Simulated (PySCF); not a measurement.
## Electronic structure of C₄H₉N₂PSi (SMILES C[SiH](C)n1cpcn1) in real space

Input

```
{"job": {"kind": "uv", "xc": "wB97X-D", "basis": "def2-SVPD", "nstates": 8, "ntriplets": 3}, "charge": 0, "multiplicity": 1}
C     -1.794532    -0.149947     1.456217
Si    -0.894153    -0.344111    -0.199782
C     -1.103887     1.171816    -1.317162
N      0.838774    -0.472666     0.170284
C      1.717208    -1.462580    -0.077423
P      3.303425    -1.115072     0.482059
C      2.620873     0.415289     1.032933
N      1.351924     0.581326     0.794839
H     -2.868510    -0.085505     1.313320
H     -1.470077     0.754663     1.963299
H     -1.597588    -0.986473     2.120749
H     -1.201235    -1.610156    -0.878083
H     -0.517925     1.083121    -2.227670
H     -0.777943     2.072072    -0.803154
H     -2.142201     1.307534    -1.602779
H      1.368735    -2.346059    -0.580749
H      3.160114     1.198780     1.536472
```

Run with:

```sh
OMP_NUM_THREADS=1 python probes_run.py task.json out
```

Geometry: GFN2-xTB.

The calculation used wB97X-D/def2-SVPD, SCF density, gas phase in PySCF.

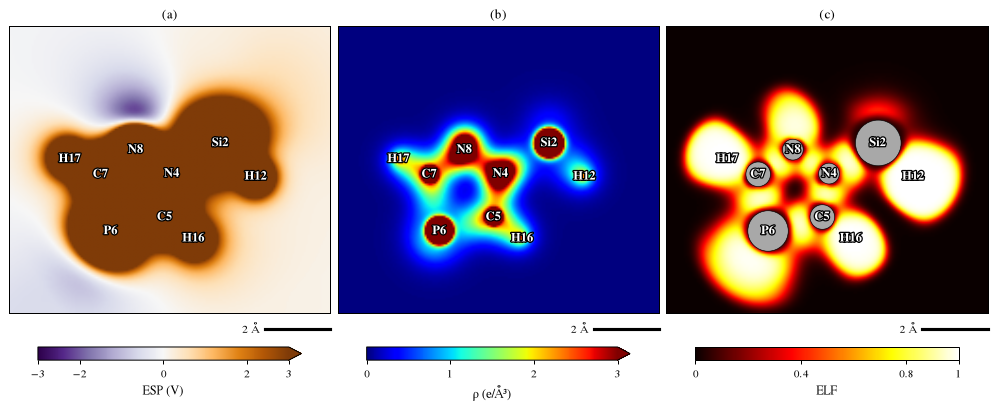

Figure 1. (a) electrostatic potential; (b) electron density; (c) ELF on the plane of atoms N4, C5 and P6. Grey discs cover the atomic cores in the ELF map.

Question: Read the bonding off the picture.

Answer:
- Atoms in the plane: Si, N, C, P and H.
- C–N (1.30 Å): the density is about 2.6 e/Å³ at the midpoint; the ELF peaks at about 0.90 between the atoms: localised, covalent bonding.
- N–N (1.33 Å): ρ at the midpoint is about 2.6 e/Å³; the ELF peaks at about 0.90 between the atoms: a covalent bond.
- C–P (1.72 Å): ρ at the midpoint is about 1.3 e/Å³; the ELF peaks at about 0.95 between the atoms: a covalent bond.
- Si–N (1.78 Å): ρ is about 1 e/Å³ halfway; the ELF peaks at about 0.95 between the atoms (a polar covalent bond).
- C–H (1.07 Å): the density is about 2 e/Å³ at the midpoint; the ELF climbs to about 1 towards the hydrogen, as it does in any bond to H (a covalent bond by its length).
- The ELF also peaks beside P6 and N8, away from the bonds: lone-pair regions.
- In this plane, outside the dense part of the molecule, the potential is most negative (−2.1 V) near N8.

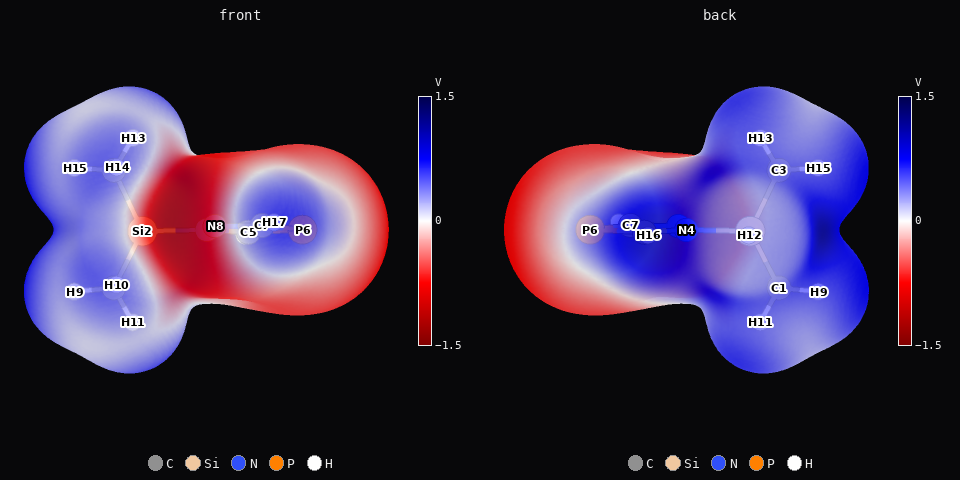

Figure 2. The molecular electrostatic potential painted on the density surface at 0.001 e/bohr³, seen from the front and from behind; red is negative and blue positive.

Question: Describe the electrostatic potential map.

Answer: The most negative region (about −1.1 V) lies over N8, the most positive (about +1.1 V) over Si2. N8 is a likely acceptor of a hydrogen bond.

Timing: the TDDFT wB97X-D/def2-SVPD run behind this (17 atoms in its input) took 76 s (wall time) on one thread of Arm Neoverse V1, with a peak memory of 1.1 GiB. The host was shared with other jobs, which can slow a run.
